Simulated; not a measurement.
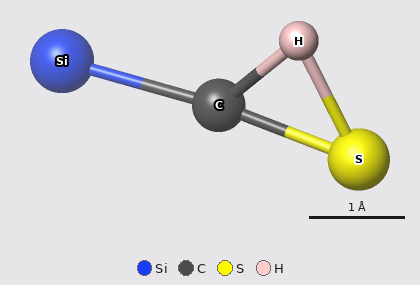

Figure 1. The input geometry (ball-and-stick view, seen at a tilt). Bond lengths as drawn: C–H 1.35 Å, C–S 1.61 Å, C–Si 1.78 Å and H–S 1.48 Å.

# Molecular dynamics of CHSSi (charge +1) (part 1 of 3)

The run: molecular dynamics of CHSSi, charge +1. Method and program: RHF/def2-SVP.

It belongs to a series of runs on one base structure; here: dynamics from the highest image of the converged band.

**The input**
```yaml
crystal:
  periodic: [false, false, false]
  atoms:
    - { symbol: Si, position_ang: [-1.545712, 0.068915, 1.18638] }
    - { symbol: C, position_ang: [-0.237088, 0.140177, -0.012276] }
    - { symbol: S, position_ang: [0.848133, 0.323304, -1.190909] }
    - { symbol: H, position_ang: [0.934668, -0.532395, 0.016805] }
total_charge: 1
basis:
  gaussian: { orbitals: def2-SVP }
hamiltonian:
  xc: hf
md:
  timestep: 0.5
  n_steps: 200
  ensemble: nve
  temperature: 100.0
  initial_velocities: maxwell_boltzmann
  seed: 11798
```

Machine: 1 thread of Intel Xeon @ 2.50GHz (Skylake/Cascade Lake), 189 GiB of memory available, shared host.

Launched with:
```bash
dft run input.yaml --threads 1 --pin off --max-ram 2048MiB --backend cpu --events-out ev --progress --plain --runs-dir out
```

**Log**
```
Engine: dft, x86_64-unknown-linux-gnu
Functional definition: HF
  exchange = exact_x
  correlation = 0
562 factors; integrals over basis functions are off by at most 3.9e-4 eV
mean field evaluation 1: about -19703.6292 eV, gradient 2.8e1 eV
mean field evaluation 2: about -19703.6724 eV, gradient 2.8e1 eV
mean field evaluation 4: about -19706.2201 eV, gradient 3.1e0 eV
mean field evaluation 8: about -19706.2738 eV, gradient 3.4e-1 eV
mean field evaluation 16: about -19706.2759 eV, gradient 6.6e-6 eV
mean field evaluation 32: about -19706.0906 eV, gradient 6.7e-1 eV
mean field evaluation 64: about -19706.0910 eV, gradient 4.9e-1 eV
mean field -19706.27591232 eV, -724.1922823843 hartree, gradient 6.6e-6 eV, S^2 0.000000; 2 other end points of the search recorded, 0 dependent functions left out
the calculation of the forces begins
reference -19706.27591232 eV, -724.1922823843 hartree; 18, 18 occupied and 37, 37 virtual orbitals, 562 factors
md step     0: t =     0.00 fs  T =   100.0 K  F+E_penalty+E_count = -19706.27591232 eV  E_kin = 0.025852 eV  conserved = -19706.25006032 eV  (167 SCF iters)
these checks for a lower state are left out or cut short: starts, cluster_reference, orbital_swaps, neighbouring_geometries, increment
562 factors; integrals over basis functions are off by at most 3.9e-4 eV
mean field evaluation 96: about -19706.2405 eV, gradient 5.1e-1 eV
mean field -19706.27598863 eV, -724.1922851885 hartree, gradient 4.4e-6 eV, S^2 0.000000; 0 other end points of the search recorded, 0 dependent functions left out
the calculation of the forces begins
reference -19706.27598863 eV, -724.1922851885 hartree; 18, 18 occupied and 37, 37 virtual orbitals, 562 factors
md step     1: t =     0.50 fs  T =   100.3 K  F+E_penalty+E_count = -19706.27598863 eV  E_kin = 0.025936 eV  conserved = -19706.25005260 eV  (49 SCF iters)
[... from here on the SCF iterations and repeated set-up lines of each step are left out, up to the last step ...]
md step     2: t =     1.00 fs  T =   101.8 K  F+E_penalty+E_count = -19706.27635671 eV  E_kin = 0.026323 eV  conserved = -19706.25003345 eV  (50 SCF iters)
md step     3: t =     1.50 fs  T =   105.7 K  F+E_penalty+E_count = -19706.27731753 eV  E_kin = 0.027315 eV  conserved = -19706.25000257 eV  (49 SCF iters)
md step     4: t =     2.00 fs  T =   113.7 K  F+E_penalty+E_count = -19706.27936094 eV  E_kin = 0.029402 eV  conserved = -19706.24995899 eV  (49 SCF iters)
md step     5: t =     2.50 fs  T =   128.7 K  F+E_penalty+E_count = -19706.28318171 eV  E_kin = 0.033281 eV  conserved = -19706.24990031 eV  (49 SCF iters)
md step     6: t =     3.00 fs  T =   154.3 K  F+E_penalty+E_count = -19706.28971756 eV  E_kin = 0.039895 eV  conserved = -19706.24982256 eV  (49 SCF iters)
md step     7: t =     3.50 fs  T =   195.3 K  F+E_penalty+E_count = -19706.30021739 eV  E_kin = 0.050498 eV  conserved = -19706.24971972 eV  (48 SCF iters)
md step     8: t =     4.00 fs  T =   258.2 K  F+E_penalty+E_count = -19706.31634522 eV  E_kin = 0.066762 eV  conserved = -19706.24958353 eV  (49 SCF iters)
md step     9: t =     4.50 fs  T =   351.7 K  F+E_penalty+E_count = -19706.34031873 eV  E_kin = 0.090913 eV  conserved = -19706.24940581 eV  (47 SCF iters)
md step    10: t =     5.00 fs  T =   486.9 K  F+E_penalty+E_count = -19706.37505721 eV  E_kin = 0.125875 eV  conserved = -19706.24918255 eV  (49 SCF iters)
md step    11: t =     5.50 fs  T =   678.3 K  F+E_penalty+E_count = -19706.42427944 eV  E_kin = 0.175357 eV  conserved = -19706.24892215 eV  (56 SCF iters)
md step    12: t =     6.00 fs  T =   943.0 K  F+E_penalty+E_count = -19706.49243138 eV  E_kin = 0.243773 eV  conserved = -19706.24865885 eV  (56 SCF iters)
md step    13: t =     6.50 fs  T =  1298.9 K  F+E_penalty+E_count = -19706.58425687 eV  E_kin = 0.335791 eV  conserved = -19706.24846545 eV  (57 SCF iters)
md step    14: t =     7.00 fs  T =  1761.4 K  F+E_penalty+E_count = -19706.70382300 eV  E_kin = 0.455370 eV  conserved = -19706.24845321 eV  (63 SCF iters)
md step    15: t =     7.50 fs  T =  2337.4 K  F+E_penalty+E_count = -19706.85300434 eV  E_kin = 0.604273 eV  conserved = -19706.24873157 eV  (55 SCF iters)
md step    16: t =     8.00 fs  T =  3019.7 K  F+E_penalty+E_count = -19707.02996765 eV  E_kin = 0.780650 eV  conserved = -19706.24931722 eV  (58 SCF iters)
md step    17: t =     8.50 fs  T =  3786.2 K  F+E_penalty+E_count = -19707.22885334 eV  E_kin = 0.978805 eV  conserved = -19706.25004812 eV  (58 SCF iters)
md step    18: t =     9.00 fs  T =  4607.0 K  F+E_penalty+E_count = -19707.44166398 eV  E_kin = 1.190997 eV  conserved = -19706.25066718 eV  (59 SCF iters)
md step    19: t =     9.50 fs  T =  5454.1 K  F+E_penalty+E_count = -19707.66113736 eV  E_kin = 1.409987 eV  conserved = -19706.25115023 eV  (57 SCF iters)
md step    20: t =    10.00 fs  T =  6300.0 K  F+E_penalty+E_count = -19707.88057774 eV  E_kin = 1.628671 eV  conserved = -19706.25190707 eV  (55 SCF iters)
md step    21: t =    10.50 fs  T =  7099.7 K  F+E_penalty+E_count = -19708.08872283 eV  E_kin = 1.835414 eV  conserved = -19706.25330873 eV  (57 SCF iters)
md step    22: t =    11.00 fs  T =  7778.1 K  F+E_penalty+E_count = -19708.26577831 eV  E_kin = 2.010804 eV  conserved = -19706.25497457 eV  (55 SCF iters)
md step    23: t =    11.50 fs  T =  8250.2 K  F+E_penalty+E_count = -19708.38881654 eV  E_kin = 2.132851 eV  conserved = -19706.25596530 eV  (45 SCF iters)
md step    24: t =    12.00 fs  T =  8463.7 K  F+E_penalty+E_count = -19708.44373284 eV  E_kin = 2.188035 eV  conserved = -19706.25569780 eV  (45 SCF iters)
md step    25: t =    12.50 fs  T =  8425.9 K  F+E_penalty+E_count = -19708.43260249 eV  E_kin = 2.178264 eV  conserved = -19706.25433817 eV  (44 SCF iters)
md step    26: t =    13.00 fs  T =  8196.9 K  F+E_penalty+E_count = -19708.37151760 eV  E_kin = 2.119074 eV  conserved = -19706.25244358 eV  (55 SCF iters)
md step    27: t =    13.50 fs  T =  7863.2 K  F+E_penalty+E_count = -19708.28331090 eV  E_kin = 2.032790 eV  conserved = -19706.25052089 eV  (42 SCF iters)
md step    28: t =    14.00 fs  T =  7512.4 K  F+E_penalty+E_count = -19708.19096676 eV  E_kin = 1.942104 eV  conserved = -19706.24886304 eV  (45 SCF iters)
md step    29: t =    14.50 fs  T =  7219.5 K  F+E_penalty+E_count = -19708.11399276 eV  E_kin = 1.866397 eV  conserved = -19706.24759558 eV  (42 SCF iters)
md step    30: t =    15.00 fs  T =  7041.6 K  F+E_penalty+E_count = -19708.06716844 eV  E_kin = 1.820397 eV  conserved = -19706.24677155 eV  (43 SCF iters)
md step    31: t =    15.50 fs  T =  7016.3 K  F+E_penalty+E_count = -19708.06029254 eV  E_kin = 1.813860 eV  conserved = -19706.24643290 eV  (42 SCF iters)
md step    32: t =    16.00 fs  T =  7161.2 K  F+E_penalty+E_count = -19708.09793329 eV  E_kin = 1.851317 eV  conserved = -19706.24661586 eV  (42 SCF iters)
md step    33: t =    16.50 fs  T =  7472.0 K  F+E_penalty+E_count = -19708.17897030 eV  E_kin = 1.931664 eV  conserved = -19706.24730613 eV  (42 SCF iters)
md step    34: t =    17.00 fs  T =  7922.2 K  F+E_penalty+E_count = -19708.29643884 eV  E_kin = 2.048043 eV  conserved = -19706.24839568 eV  (41 SCF iters)
md step    35: t =    17.50 fs  T =  8466.1 K  F+E_penalty+E_count = -19708.43834597 eV  E_kin = 2.188651 eV  conserved = -19706.24969484 eV  (41 SCF iters)
md step    36: t =    18.00 fs  T =  9046.0 K  F+E_penalty+E_count = -19708.58957471 eV  E_kin = 2.338575 eV  conserved = -19706.25099940 eV  (43 SCF iters)
md step    37: t =    18.50 fs  T =  9601.2 K  F+E_penalty+E_count = -19708.73425739 eV  E_kin = 2.482099 eV  conserved = -19706.25215804 eV  (41 SCF iters)
md step    38: t =    19.00 fs  T = 10075.5 K  F+E_penalty+E_count = -19708.85781126 eV  E_kin = 2.604722 eV  conserved = -19706.25308967 eV  (29 SCF iters)
md step    39: t =    19.50 fs  T = 10422.8 K  F+E_penalty+E_count = -19708.94827332 eV  E_kin = 2.694512 eV  conserved = -19706.25376144 eV  (29 SCF iters)
md step    40: t =    20.00 fs  T = 10609.9 K  F+E_penalty+E_count = -19708.99704373 eV  E_kin = 2.742881 eV  conserved = -19706.25416243 eV  (29 SCF iters)
md step    41: t =    20.50 fs  T = 10618.0 K  F+E_penalty+E_count = -19708.99926110 eV  E_kin = 2.744966 eV  conserved = -19706.25429530 eV  (29 SCF iters)
md step    42: t =    21.00 fs  T = 10443.0 K  F+E_penalty+E_count = -19708.95390645 eV  E_kin = 2.699731 eV  conserved = -19706.25417554 eV  (28 SCF iters)
md step    43: t =    21.50 fs  T = 10095.3 K  F+E_penalty+E_count = -19708.86366607 eV  E_kin = 2.609838 eV  conserved = -19706.25382788 eV  (27 SCF iters)
md step    44: t =    22.00 fs  T =  9598.2 K  F+E_penalty+E_count = -19708.73460034 eV  E_kin = 2.481314 eV  conserved = -19706.25328593 eV  (28 SCF iters)
md step    45: t =    22.50 fs  T =  8985.9 K  F+E_penalty+E_count = -19708.57563511 eV  E_kin = 2.323039 eV  conserved = -19706.25259591 eV  (28 SCF iters)
md step    46: t =    23.00 fs  T =  8301.2 K  F+E_penalty+E_count = -19708.39784007 eV  E_kin = 2.146019 eV  conserved = -19706.25182061 eV  (46 SCF iters)
md step    47: t =    23.50 fs  T =  7591.0 K  F+E_penalty+E_count = -19708.21345591 eV  E_kin = 1.962418 eV  conserved = -19706.25103784 eV  (47 SCF iters)
md step    48: t =    24.00 fs  T =  6902.2 K  F+E_penalty+E_count = -19708.03470135 eV  E_kin = 1.784369 eV  conserved = -19706.25033271 eV  (46 SCF iters)
md step    49: t =    24.50 fs  T =  6276.9 K  F+E_penalty+E_count = -19707.87248459 eV  E_kin = 1.622701 eV  conserved = -19706.24978324 eV  (46 SCF iters)
md step    50: t =    25.00 fs  T =  5747.2 K  F+E_penalty+E_count = -19707.73522389 eV  E_kin = 1.485779 eV  conserved = -19706.24944530 eV  (47 SCF iters)
md step    51: t =    25.50 fs  T =  5332.9 K  F+E_penalty+E_count = -19707.62800417 eV  E_kin = 1.378663 eV  conserved = -19706.24934107 eV  (47 SCF iters)
md step    52: t =    26.00 fs  T =  5039.4 K  F+E_penalty+E_count = -19707.55224928 eV  E_kin = 1.302796 eV  conserved = -19706.24945316 eV  (48 SCF iters)
md step    53: t =    26.50 fs  T =  4859.4 K  F+E_penalty+E_count = -19707.50598165 eV  E_kin = 1.256250 eV  conserved = -19706.24973133 eV  (47 SCF iters)
md step    54: t =    27.00 fs  T =  4775.2 K  F+E_penalty+E_count = -19707.48458510 eV  E_kin = 1.234479 eV  conserved = -19706.25010564 eV  (48 SCF iters)
md step    55: t =    27.50 fs  T =  4763.1 K  F+E_penalty+E_count = -19707.48186864 eV  E_kin = 1.231364 eV  conserved = -19706.25050442 eV  (49 SCF iters)
md step    56: t =    28.00 fs  T =  4797.7 K  F+E_penalty+E_count = -19707.49116658 eV  E_kin = 1.240297 eV  conserved = -19706.25086988 eV  (53 SCF iters)
md step    57: t =    28.50 fs  T =  4854.8 K  F+E_penalty+E_count = -19707.50623690 eV  E_kin = 1.255068 eV  conserved = -19706.25116875 eV  (52 SCF iters)
md step    58: t =    29.00 fs  T =  4914.1 K  F+E_penalty+E_count = -19707.52179996 eV  E_kin = 1.270405 eV  conserved = -19706.25139465 eV  (55 SCF iters)
md step    59: t =    29.50 fs  T =  4959.4 K  F+E_penalty+E_count = -19707.53367054 eV  E_kin = 1.282105 eV  conserved = -19706.25156575 eV  (50 SCF iters)
md step    60: t =    30.00 fs  T =  4977.6 K  F+E_penalty+E_count = -19707.53852486 eV  E_kin = 1.286807 eV  conserved = -19706.25171819 eV  (32 SCF iters)
md step    61: t =    30.50 fs  T =  4957.1 K  F+E_penalty+E_count = -19707.53341104 eV  E_kin = 1.281517 eV  conserved = -19706.25189399 eV  (32 SCF iters)
md step    62: t =    31.00 fs  T =  4885.7 K  F+E_penalty+E_count = -19707.51516922 eV  E_kin = 1.263039 eV  conserved = -19706.25212985 eV  (32 SCF iters)
md step    63: t =    31.50 fs  T =  4748.3 K  F+E_penalty+E_count = -19707.47996332 eV  E_kin = 1.227526 eV  conserved = -19706.25243777 eV  (33 SCF iters)
md step    64: t =    32.00 fs  T =  4527.4 K  F+E_penalty+E_count = -19707.42320836 eV  E_kin = 1.170427 eV  conserved = -19706.25278178 eV  (33 SCF iters)
md step    65: t =    32.50 fs  T =  4205.4 K  F+E_penalty+E_count = -19707.34024077 eV  E_kin = 1.087188 eV  conserved = -19706.25305310 eV  (34 SCF iters)
md step    66: t =    33.00 fs  T =  3771.5 K  F+E_penalty+E_count = -19707.22806481 eV  E_kin = 0.975002 eV  conserved = -19706.25306234 eV  (62 SCF iters)
md step    67: t =    33.50 fs  T =  3232.3 K  F+E_penalty+E_count = -19707.08820703 eV  E_kin = 0.835622 eV  conserved = -19706.25258454 eV  (56 SCF iters)
md step    68: t =    34.00 fs  T =  2624.3 K  F+E_penalty+E_count = -19706.92991670 eV  E_kin = 0.678431 eV  conserved = -19706.25148571 eV  (64 SCF iters)
md step    69: t =    34.50 fs  T =  2018.8 K  F+E_penalty+E_count = -19706.77179440 eV  E_kin = 0.521896 eV  conserved = -19706.24989858 eV  (71 SCF iters)
md step    70: t =    35.00 fs  T =  1512.6 K  F+E_penalty+E_count = -19706.63933995 eV  E_kin = 0.391028 eV  conserved = -19706.24831207 eV  (71 SCF iters)
md step    71: t =    35.50 fs  T =  1199.0 K  F+E_penalty+E_count = -19706.55736851 eV  E_kin = 0.309974 eV  conserved = -19706.24739434 eV  (60 SCF iters)
md step    72: t =    36.00 fs  T =  1131.4 K  F+E_penalty+E_count = -19706.54006529 eV  E_kin = 0.292491 eV  conserved = -19706.24757465 eV  (61 SCF iters)
md step    73: t =    36.50 fs  T =  1299.6 K  F+E_penalty+E_count = -19706.58469314 eV  E_kin = 0.335969 eV  conserved = -19706.24872424 eV  (62 SCF iters)
md step    74: t =    37.00 fs  T =  1637.0 K  F+E_penalty+E_count = -19706.67344903 eV  E_kin = 0.423193 eV  conserved = -19706.25025556 eV  (72 SCF iters)
md step    75: t =    37.50 fs  T =  2052.2 K  F+E_penalty+E_count = -19706.78208292 eV  E_kin = 0.530544 eV  conserved = -19706.25153848 eV  (69 SCF iters)
md step    76: t =    38.00 fs  T =  2464.7 K  F+E_penalty+E_count = -19706.88941092 eV  E_kin = 0.637176 eV  conserved = -19706.25223530 eV  (53 SCF iters)
md step    77: t =    38.50 fs  T =  2825.4 K  F+E_penalty+E_count = -19706.98276734 eV  E_kin = 0.730420 eV  conserved = -19706.25234784 eV  (72 SCF iters)
md step    78: t =    39.00 fs  T =  3119.2 K  F+E_penalty+E_count = -19707.05844780 eV  E_kin = 0.806378 eV  conserved = -19706.25206967 eV  (51 SCF iters)
md step    79: t =    39.50 fs  T =  3355.6 K  F+E_penalty+E_count = -19707.11911008 eV  E_kin = 0.867487 eV  conserved = -19706.25162335 eV  (51 SCF iters)
md step    80: t =    40.00 fs  T =  3556.1 K  F+E_penalty+E_count = -19707.17050042 eV  E_kin = 0.919324 eV  conserved = -19706.25117625 eV  (50 SCF iters)
md step    81: t =    40.50 fs  T =  3744.6 K  F+E_penalty+E_count = -19707.21887013 eV  E_kin = 0.968049 eV  conserved = -19706.25082072 eV  (50 SCF iters)
md step    82: t =    41.00 fs  T =  3941.1 K  F+E_penalty+E_count = -19707.26944064 eV  E_kin = 1.018847 eV  conserved = -19706.25059376 eV  (48 SCF iters)
md step    83: t =    41.50 fs  T =  4159.1 K  F+E_penalty+E_count = -19707.32571485 eV  E_kin = 1.075216 eV  conserved = -19706.25049843 eV  (49 SCF iters)
md step    84: t =    42.00 fs  T =  4405.1 K  F+E_penalty+E_count = -19707.38932752 eV  E_kin = 1.138806 eV  conserved = -19706.25052190 eV  (49 SCF iters)
md step    85: t =    42.50 fs  T =  4678.7 K  F+E_penalty+E_count = -19707.46018117 eV  E_kin = 1.209537 eV  conserved = -19706.25064392 eV  (47 SCF iters)
md step    86: t =    43.00 fs  T =  4974.0 K  F+E_penalty+E_count = -19707.53672392 eV  E_kin = 1.285884 eV  conserved = -19706.25084019 eV  (35 SCF iters)
md step    87: t =    43.50 fs  T =  5280.9 K  F+E_penalty+E_count = -19707.61630384 eV  E_kin = 1.365220 eV  conserved = -19706.25108433 eV  (34 SCF iters)
md step    88: t =    44.00 fs  T =  5586.5 K  F+E_penalty+E_count = -19707.69557426 eV  E_kin = 1.444228 eV  conserved = -19706.25134659 eV  (34 SCF iters)
md step    89: t =    44.50 fs  T =  5877.1 K  F+E_penalty+E_count = -19707.77095012 eV  E_kin = 1.519356 eV  conserved = -19706.25159458 eV  (33 SCF iters)
md step    90: t =    45.00 fs  T =  6140.0 K  F+E_penalty+E_count = -19707.83910498 eV  E_kin = 1.587310 eV  conserved = -19706.25179504 eV  (32 SCF iters)
md step    91: t =    45.50 fs  T =  6365.3 K  F+E_penalty+E_count = -19707.89747807 eV  E_kin = 1.645561 eV  conserved = -19706.25191706 eV  (34 SCF iters)
md step    92: t =    46.00 fs  T =  6548.0 K  F+E_penalty+E_count = -19707.94473152 eV  E_kin = 1.692793 eV  conserved = -19706.25193868 eV  (32 SCF iters)
md step    93: t =    46.50 fs  T =  6688.9 K  F+E_penalty+E_count = -19707.98106036 eV  E_kin = 1.729207 eV  conserved = -19706.25185383 eV  (32 SCF iters)
md step    94: t =    47.00 fs  T =  6794.7 K  F+E_penalty+E_count = -19708.00824567 eV  E_kin = 1.756566 eV  conserved = -19706.25167973 eV  (32 SCF iters)
md step    95: t =    47.50 fs  T =  6877.2 K  F+E_penalty+E_count = -19708.02935324 eV  E_kin = 1.777896 eV  conserved = -19706.25145751 eV  (32 SCF iters)
md step    96: t =    48.00 fs  T =  6950.4 K  F+E_penalty+E_count = -19708.04806164 eV  E_kin = 1.796815 eV  conserved = -19706.25124662 eV  (31 SCF iters)
md step    97: t =    48.50 fs  T =  7027.0 K  F+E_penalty+E_count = -19708.06772169 eV  E_kin = 1.816613 eV  conserved = -19706.25110842 eV  (30 SCF iters)
md step    98: t =    49.00 fs  T =  7114.8 K  F+E_penalty+E_count = -19708.09039297 eV  E_kin = 1.839308 eV  conserved = -19706.25108463 eV  (30 SCF iters)
md step    99: t =    49.50 fs  T =  7214.1 K  F+E_penalty+E_count = -19708.11618018 eV  E_kin = 1.865000 eV  conserved = -19706.25118055 eV  (30 SCF iters)
md step   100: t =    50.00 fs  T =  7317.6 K  F+E_penalty+E_count = -19708.14312212 eV  E_kin = 1.891757 eV  conserved = -19706.25136498 eV  (29 SCF iters)
md step   101: t =    50.50 fs  T =  7411.6 K  F+E_penalty+E_count = -19708.16764606 eV  E_kin = 1.916054 eV  conserved = -19706.25159249 eV  (33 SCF iters)
md step   102: t =    51.00 fs  T =  7478.9 K  F+E_penalty+E_count = -19708.18529032 eV  E_kin = 1.933453 eV  conserved = -19706.25183729 eV  (30 SCF iters)
md step   103: t =    51.50 fs  T =  7500.9 K  F+E_penalty+E_count = -19708.19123615 eV  E_kin = 1.939128 eV  conserved = -19706.25210846 eV  (30 SCF iters)
md step   104: t =    52.00 fs  T =  7457.7 K  F+E_penalty+E_count = -19708.18039517 eV  E_kin = 1.927963 eV  conserved = -19706.25243221 eV  (32 SCF iters)
md step   105: t =    52.50 fs  T =  7328.1 K  F+E_penalty+E_count = -19708.14726161 eV  E_kin = 1.894456 eV  conserved = -19706.25280523 eV  (42 SCF iters)
md step   106: t =    53.00 fs  T =  7090.2 K  F+E_penalty+E_count = -19708.08610746 eV  E_kin = 1.832946 eV  conserved = -19706.25316124 eV  (42 SCF iters)
md step   107: t =    53.50 fs  T =  6725.1 K  F+E_penalty+E_count = -19707.99195251 eV  E_kin = 1.738570 eV  conserved = -19706.25338270 eV  (42 SCF iters)
md step   108: t =    54.00 fs  T =  6223.1 K  F+E_penalty+E_count = -19707.86215386 eV  E_kin = 1.608799 eV  conserved = -19706.25335443 eV  (33 SCF iters)
```

Time and hardware: the run behind this (4 atoms in its input) needed 4.5 min (wall time) on one thread of Intel Xeon at 2.5 GHz (Skylake/Cascade Lake). The machine was shared with other jobs. The program was a development build.
